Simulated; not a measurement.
## Run report: BHO, geometry relaxation

- system: BHO
- method: r2SCAN/def2-SVP, RKS

Figures and captions count atoms from 1; the log counts them from 0 in places.

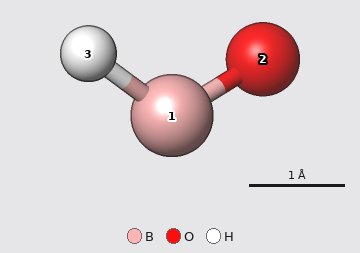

*The structure as given in the input (ball-and-stick view, seen at a tilt; atoms are numbered from 1 in the order of the input).*

Bond lengths as drawn: B–H 1.21 Å and B–O 1.28 Å.

## Input file
```yaml
crystal:
  periodic: [false, false, false]
  atoms:
    - symbol: B
      position_ang: [-0.001100, -0.010300, -0.015100]
    - symbol: O
      position_ang: [1.025300, -0.340800, 0.676900]
    - symbol: H
      position_ang: [0.083900, 0.878500, -0.833600]
basis:
  gaussian:
    orbitals: def2-SVP
hamiltonian:
  xc: {name: r2SCAN}
relax: {}
```

Run on 1 thread of Arm Neoverse V2, 24 GiB of memory available, shared host.

Launch command:
```bash
dft run in.yaml --threads 1 --pin off --max-ram 3480MiB --events-out events.jsonl --progress --plain --runs-dir runs
```

## What the program printed
```
The last accepted step is kept in runs//last_step.txt (removed where the run ends without a failure and the disk answers)
Functional definition: r2SCAN
  name "r2SCAN"
  parameter k0 = 0.174
  parameter k1 = 0.065
  parameter a1 = 4.9479
  exchange = r2scan_x(k0 = k0, k1 = k1, a1 = a1)
  correlation = r2scan_c
355 factors; their error is unknown
mean field evaluation 1: about -2729.8887 eV, gradient 5.2e1 eV
mean field evaluation 2: about -2668.2576 eV, gradient 1.5e2 eV
mean field evaluation 4: about -2735.3801 eV, gradient 4.3e0 eV
mean field evaluation 8: about -2735.4290 eV, gradient 1.2e-1 eV
mean field evaluation 16: about -2735.4179 eV, gradient 4.2e-5 eV
mean field -2735.41794727 eV, -100.5247554293 hartree, gradient 4.2e-5 eV, S^2 0.000000; 0 other end points of the search recorded, 0 dependent functions left out
the calculation of the forces begins
reference -2735.41795392 eV, -100.5247556736 hartree; 7, 7 occupied and 26, 26 virtual orbitals, 355 factors
relax step   1: F+E_penalty+E_count = -2735.41794727 eV  Δ(F+E_penalty+E_count) = +0.000e0 eV  max|allowed force component| = 6.350e0 eV/Å  Δτ_max = 0.0000 Å  (26 SCF iters, accepted)
these checks for a lower state are left out or cut short: starts, cluster_reference, orbital_swaps, neighbouring_geometries, increment
355 factors; their error is unknown
mean field -2736.15343201 eV, -100.5517839948 hartree, gradient 2.6e-5 eV, S^2 0.000000; 0 other end points of the search recorded, 0 dependent functions left out
the calculation of the forces begins
reference -2736.15343872 eV, -100.5517842415 hartree; 7, 7 occupied and 26, 26 virtual orbitals, 355 factors
relax step   2: F+E_penalty+E_count = -2736.15343201 eV  Δ(F+E_penalty+E_count) = -7.355e-1 eV  max|allowed force component| = 3.687e0 eV/Å  Δτ_max = 0.1290 Å  (30 SCF iters, accepted)
these checks for a lower state are left out or cut short: starts, cluster_reference, orbital_swaps, neighbouring_geometries, increment
355 factors; their error is unknown
mean field evaluation 32: about -2736.6904 eV, gradient 1.0e-4 eV
mean field -2736.69037143 eV, -100.5715161548 hartree, gradient 2.0e-5 eV, S^2 0.000000; 0 other end points of the search recorded, 0 dependent functions left out
the calculation of the forces begins
reference -2736.69037825 eV, -100.5715164053 hartree; 7, 7 occupied and 26, 26 virtual orbitals, 355 factors
relax step   3: F+E_penalty+E_count = -2736.69037143 eV  Δ(F+E_penalty+E_count) = -5.369e-1 eV  max|allowed force component| = 9.773e-1 eV/Å  Δτ_max = 0.1954 Å  (30 SCF iters, accepted)
these checks for a lower state are left out or cut short: starts, cluster_reference, orbital_swaps, neighbouring_geometries, increment
355 factors; their error is unknown
mean field -2736.74502437 eV, -100.5735246133 hartree, gradient 3.2e-6 eV, S^2 0.000000; 0 other end points of the search recorded, 0 dependent functions left out
the calculation of the forces begins
reference -2736.74503119 eV, -100.5735248640 hartree; 7, 7 occupied and 26, 26 virtual orbitals, 355 factors
relax step   4: F+E_penalty+E_count = -2736.74502437 eV  Δ(F+E_penalty+E_count) = -5.465e-2 eV  max|allowed force component| = 6.778e-1 eV/Å  Δτ_max = 0.0687 Å  (27 SCF iters, accepted)
these checks for a lower state are left out or cut short: starts, cluster_reference, orbital_swaps, neighbouring_geometries, increment
355 factors; their error is unknown
mean field -2736.75353647 eV, -100.5738374272 hartree, gradient 6.7e-5 eV, S^2 0.000000; 0 other end points of the search recorded, 0 dependent functions left out
the calculation of the forces begins
reference -2736.75354328 eV, -100.5738376775 hartree; 7, 7 occupied and 26, 26 virtual orbitals, 355 factors
relax step   5: F+E_penalty+E_count = -2736.75353647 eV  Δ(F+E_penalty+E_count) = -8.512e-3 eV  max|allowed force component| = 9.289e-2 eV/Å  Δτ_max = 0.0235 Å  (22 SCF iters, accepted)
these checks for a lower state are left out or cut short: starts, cluster_reference, orbital_swaps, neighbouring_geometries, increment
355 factors; their error is unknown
mean field -2736.75367336 eV, -100.5738424578 hartree, gradient 6.8e-5 eV, S^2 0.000000; 0 other end points of the search recorded, 0 dependent functions left out
the calculation of the forces begins
reference -2736.75368017 eV, -100.5738427081 hartree; 7, 7 occupied and 26, 26 virtual orbitals, 355 factors
relax step   6: F+E_penalty+E_count = -2736.75367336 eV  Δ(F+E_penalty+E_count) = -1.369e-4 eV  max|allowed force component| = 1.798e-2 eV/Å  Δτ_max = 0.0016 Å  (18 SCF iters, accepted)
these checks for a lower state are left out or cut short: starts, cluster_reference, orbital_swaps, neighbouring_geometries, increment
355 factors; their error is unknown
mean field -2736.75367787 eV, -100.5738426233 hartree, gradient 1.4e-5 eV, S^2 0.000000; 0 other end points of the search recorded, 0 dependent functions left out
the calculation of the forces begins
reference -2736.75368468 eV, -100.5738428736 hartree; 7, 7 occupied and 26, 26 virtual orbitals, 355 factors
relax step   7: F+E_penalty+E_count = -2736.75367787 eV  Δ(F+E_penalty+E_count) = -4.504e-6 eV  max|allowed force component| = 2.307e-4 eV/Å  Δτ_max = 0.0003 Å  (17 SCF iters, accepted)
355 factors; their error is unknown
mean field evaluation 64: about -2736.3652 eV, gradient 1.2e1 eV
```

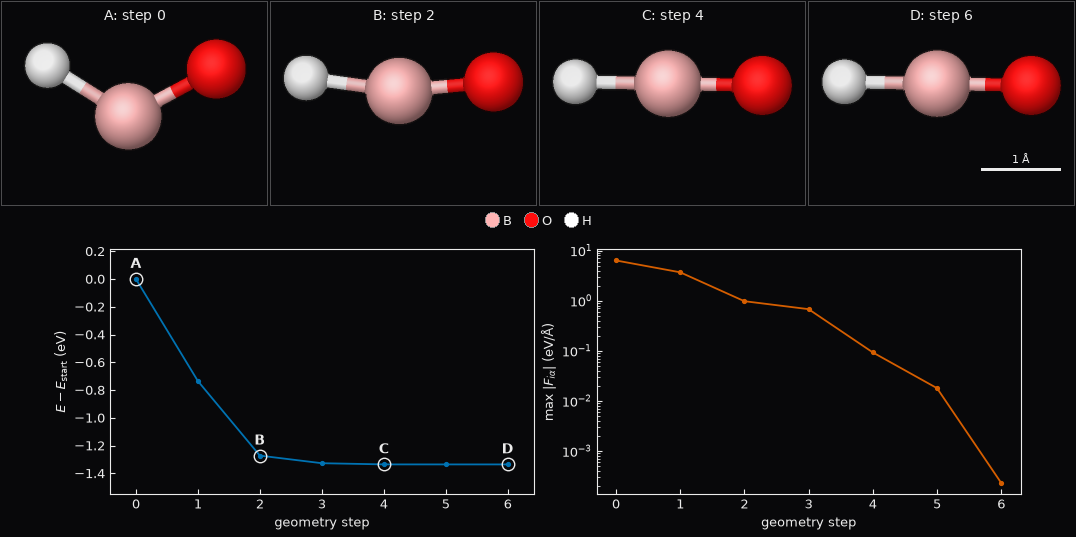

*Frames of the relaxation (ball-and-stick view, seen on its broad side) above the curves, on which the letters mark them (the first geometry is step 0 here and step 1 in the log).*

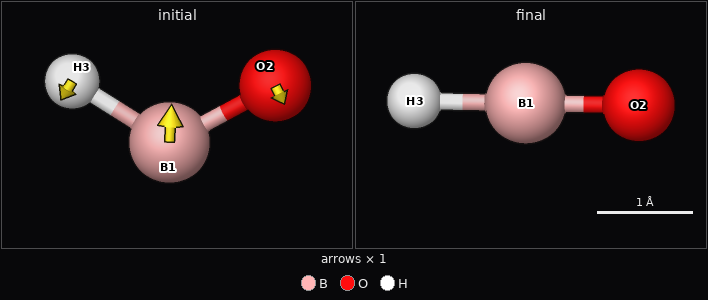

*Before (left) and after (right) the relaxation, at one scale (ball-and-stick view, seen on its broad side). The yellow arrows give the displacements, at true length.*

The energy falls by 1.336 eV in 6 geometry steps. Largest force component: 6.4 eV/Å at the start, 0.00023 eV/Å at the end. B1 moves most after the best rigid fit: 0.42 Å. Largest moves by element: B 0.42 Å, H 0.24 Å, O 0.23 Å. Among the contacts that change: B1–O2 1.281 → 1.203 Å, B1–H3 1.211 → 1.183 Å. Among the angles that change: O2–B1–H3 119.9° → 180.0°. (Atoms are counted from 1 in the order of the input.)

```
mean field -2736.75367787 eV, -100.5738426233 hartree, gradient 1.4e-5 eV, S^2 0.000000; 1 other end points of the search recorded, 0 dependent functions left out
the calculation of the forces begins
reference -2736.75368468 eV, -100.5738428736 hartree; 7, 7 occupied and 26, 26 virtual orbitals, 355 factors
Total energy: -2736.75368468 eV, -100.5738428736 hartree
Atom 0 at     0.366360     0.179669    -0.062066 Å, force    -0.000027     0.000150    -0.000153 eV/Å
Atom 1 at     0.892414    -0.499936     0.780337 Å, force     0.000110    -0.000199     0.000231 eV/Å
Atom 2 at    -0.150674     0.847668    -0.890071 Å, force    -0.000083     0.000049    -0.000077 eV/Å
Dipole moment:    -0.225112     0.290820    -0.360486 e Å
```

## Trajectory as extended XYZ (Å, eV, eV/Å), 7 frames, from step=1 to step=7
```
3
Properties=species:S:1:pos:R:3:forces:R:3 step=1 energy=-2735.41795
B    -0.0011   -0.0103   -0.0151    6.3502   0.2124   2.1236
O     1.0253   -0.3408    0.6769   -4.7208   0.1382  -1.8617
H     0.0839    0.8785   -0.8336   -1.6294  -0.3506  -0.2619
3
Properties=species:S:1:pos:R:3:forces:R:3 step=2 energy=-2736.15343
B     0.1174    0.0405   -0.0203    3.6866   0.6240   0.7542
O     0.9939   -0.4098    0.7313   -2.6044   0.1716  -1.1183
H    -0.0032    0.8966   -0.8828   -1.0822  -0.7956   0.3641
3
Properties=species:S:1:pos:R:3:forces:R:3 step=3 energy=-2736.69037
B     0.2871    0.1335   -0.0470    0.9773   0.2305   0.1378
O     0.9315   -0.4807    0.7763   -0.7345   0.1723  -0.4338
H    -0.1105    0.8746   -0.9011   -0.2428  -0.4028   0.2961
3
Properties=species:S:1:pos:R:3:forces:R:3 step=4 energy=-2736.74502
B     0.3467    0.1664   -0.0566   -0.2316   0.6045  -0.6627
O     0.8985   -0.4903    0.7733    0.3454  -0.5767   0.6778
H    -0.1371    0.8512   -0.8885   -0.1139  -0.0278  -0.0151
3
Properties=species:S:1:pos:R:3:forces:R:3 step=5 energy=-2736.75354
B     0.3663    0.1787   -0.0611   -0.0518   0.0773  -0.0929
O     0.8930   -0.5002    0.7808    0.0190  -0.0296   0.0353
H    -0.1512    0.8489   -0.8914    0.0328  -0.0477   0.0576
3
Properties=species:S:1:pos:R:3:forces:R:3 step=6 energy=-2736.75367
B     0.3665    0.1795   -0.0619   -0.0112   0.0145  -0.0180
O     0.8925   -0.5000    0.7804    0.0049  -0.0064   0.0079
H    -0.1508    0.8478   -0.8903    0.0063  -0.0081   0.0100
3
Properties=species:S:1:pos:R:3:forces:R:3 step=7 energy=-2736.75368
B     0.3664    0.1797   -0.0621    0.0000   0.0001  -0.0002
O     0.8924   -0.4999    0.7803    0.0001  -0.0002   0.0002
H    -0.1507    0.8477   -0.8901   -0.0001   0.0000  -0.0001
```

## Summary

- outcome: converged
- total energy: −100.573843 hartree
- basis functions: 33
- largest force: 0.000 eV/Å
- SCF solution under orbital rotations: stable
- dipole moment: 2.47 D
- wall time: 4.2 s
- peak memory: 0.096 GiB
